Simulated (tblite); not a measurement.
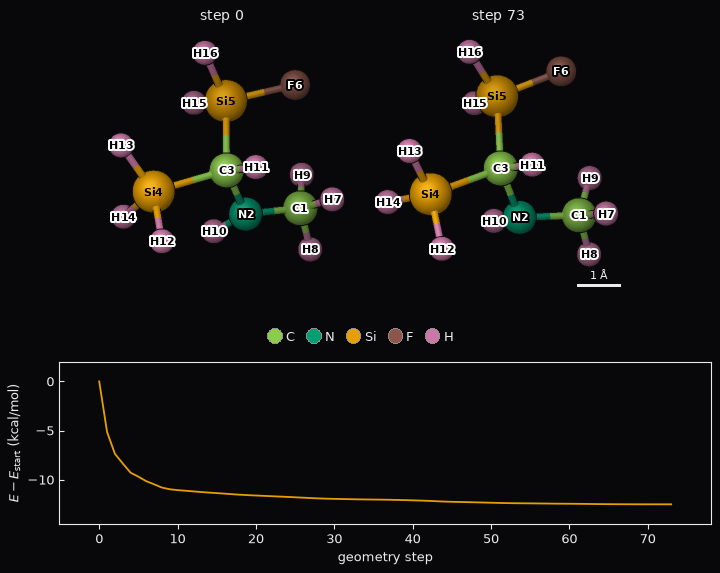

First and last geometry of a relaxation of C₂H₁₀FNSi₂, with the history of the run. The picture is a ball-and-stick view, seen at a tilt.

These are results of GFN2-xTB geometry optimisation, gas phase in tblite, not measurements. 

Question: What do the curves and the structures tell?

Answer: It converged. After 73 geometry steps the energy has fallen by 12.5 kcal/mol. The largest move after the best rigid fit is that of H13, 0.53 Å. Largest moves by element: H 0.53 Å, F 0.39 Å, C 0.20 Å, Si 0.19 Å, N 0.12 Å. Among the contacts that change: Si5–F6 1.694 → 1.618 Å, C3–Si4 1.861 → 1.910 Å, N2–C3 1.421 → 1.468 Å, C3–Si5 1.867 → 1.909 Å. Among the angles between lasting bonds that change: N2–C3–Si5 107.8° → 115.6°, H12–Si4–H14 103.7° → 110.0°, H15–Si5–H16 109.4° → 115.2°. Among other motions, groups turn about N2–C3 by about 20°. Cost: 0.73 s on 1 thread of Arm Neoverse N1, on a shared host.
